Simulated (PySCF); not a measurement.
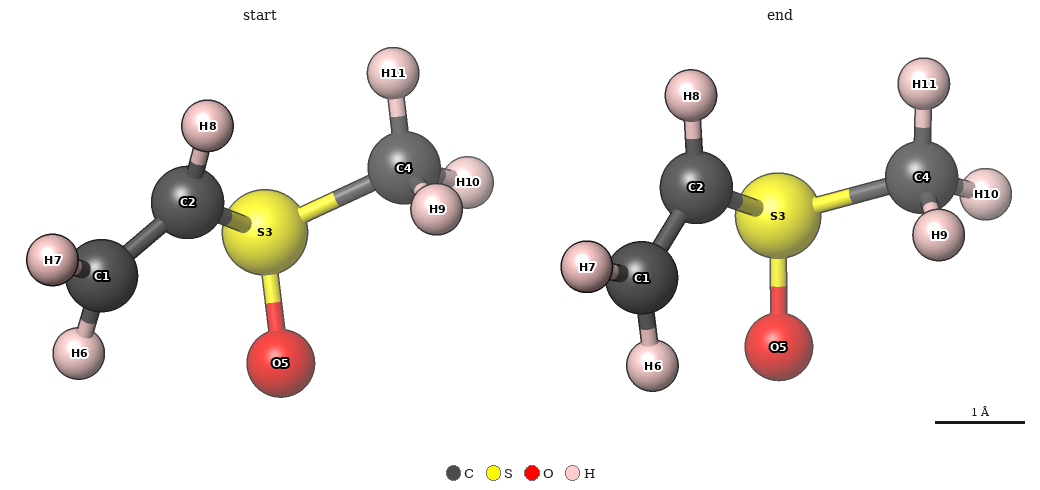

The structure of C3H6OS before (left) and after (right) a relaxation, at one scale.

Style: ball-and-stick. Shown from a free direction.

The start comes from MMFF94s.

These are results of PBE0-D3(BJ)/def2-SVP geometry optimisation, gas phase in PySCF, not measurements. 

Question: Summarise the run.

Answer: After 7 geometry steps the energy has fallen by 0.166 eV. The largest force component goes from 0.88 to 0.018 eV/Å. The largest move after the best rigid fit is that of H8, 0.67 Å. By element the largest moves are H 0.67 Å, O 0.39 Å, C 0.24 Å, S 0.23 Å. Among the contacts that change: S3–C4 1.808 → 1.819 Å, C1–C2 1.339 → 1.328 Å, C1–H6 1.087 → 1.096 Å, C1–H7 1.085 → 1.093 Å. Among the angles between lasting bonds that change: C1–C2–H8 119.4° → 125.6°, S3–C2–H8 121.7° → 116.6°, C2–C1–H6 121.8° → 118.5°. Among other motions, groups turn about C2–S3 by about 35°. The run took of the order of 21 core-seconds on a shared host.
